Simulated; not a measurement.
# C2H9BO: the cost of one run

Method: RKS PBE-D4/6-31G*.

## (1) The starting structure

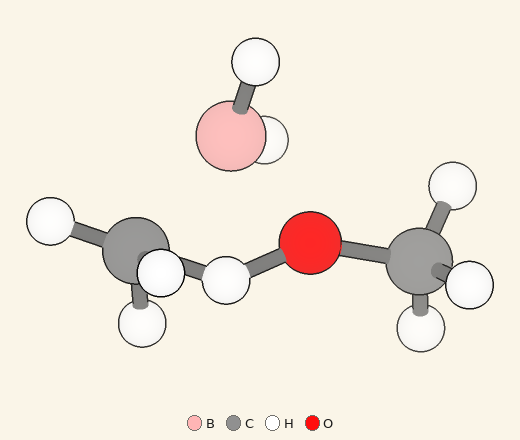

The starting structure, seen from a chosen angle (boron pink, carbon grey, hydrogen white, oxygen red).

Structure file:

```xyz
13

B     0.0000    0.0000    0.0000
C     0.0000    0.0000    1.9500
H    -0.9996   -0.3092    2.3205
H     0.7676   -0.7111    2.3205
H     0.2320    1.0203    2.3205
H     1.0305    0.0000   -0.5950
H    -1.0305    0.0000   -0.5950
O    -0.2190   -1.6079    0.5392
C    -0.7634   -2.6617   -0.2415
H    -0.1565   -3.5801   -0.0990
H    -1.8088   -2.8567    0.0767
H    -0.7512   -2.3734   -1.3133
H    -0.1495   -1.0979    1.5797
```

## (2) A restrained relaxation towards end A

Springs on the bonds that form and break draw the guess towards this end; the thresholds are loose.

The input, input.yaml:

```yaml
crystal:
  periodic: [false, false, false]
  atoms:
    - { symbol: B, position_ang: [0.0, 0.0, 0.0] }
    - { symbol: C, position_ang: [0.0, 0.0, 1.95] }
    - { symbol: H, position_ang: [-0.9996, -0.3092, 2.3205] }
    - { symbol: H, position_ang: [0.7676, -0.7111, 2.3205] }
    - { symbol: H, position_ang: [0.232, 1.0203, 2.3205] }
    - { symbol: H, position_ang: [1.0305, 0.0, -0.595] }
    - { symbol: H, position_ang: [-1.0305, 0.0, -0.595] }
    - { symbol: O, position_ang: [-0.219, -1.6079, 0.5392] }
    - { symbol: C, position_ang: [-0.7634, -2.6617, -0.2415] }
    - { symbol: H, position_ang: [-0.1565, -3.5801, -0.099] }
    - { symbol: H, position_ang: [-1.8088, -2.8567, 0.0767] }
    - { symbol: H, position_ang: [-0.7512, -2.3734, -1.3133] }
    - { symbol: H, position_ang: [-0.1495, -1.0979, 1.5797] }
basis:
  gaussian: { orbitals: "6-31G*" }
hamiltonian:
  xc: pbe
  dispersion: d4
relax:
  f_tol: 0.15
  max_steps: 25
  restrain:
    - { distance: [0, 7], at: 2.61, k: 30.0 }
    - { distance: [12, 1], at: 2.31, k: 30.0 }
    - { distance: [0, 1], at: 1.6, k: 30.0 }
    - { distance: [12, 7], at: 1.01, k: 30.0 }
```

On the command line:

```bash
$ dft run input.yaml --threads 1 --pin off --max-ram 2048MiB --backend cpu --events-out ev --progress --plain --runs-dir out
```

**Question.** How long does this run take on 1 thread of Arm Neoverse V2, shared host, and how much memory does it need?

About 38 s, with a peak of 0.12 GiB.
